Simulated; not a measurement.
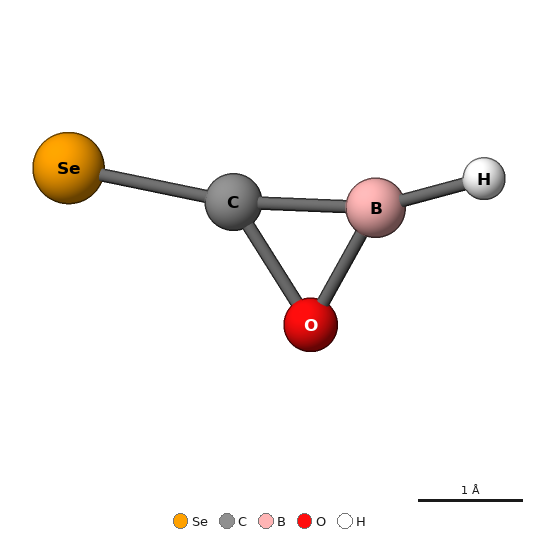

The picture comes from a calculation with the program.

Rendered structure (ball-and-stick style). Every bond is drawn as one stick, whatever its order.

Which formula does it have?

CHBOSe, 5 atoms: 1 carbon, 1 hydrogen, 1 boron, 1 oxygen and 1 selenium.

How many atoms are distinct by symmetry?

5: 1 Se, 1 C, 1 B, 1 O, 1 H.

Timing: the PBE0-D4/def2-TZVP run behind this (5 atoms in its input) needed 27 s of wall time on 2 threads of Arm Neoverse V1. The host was shared, and the program was a development build.
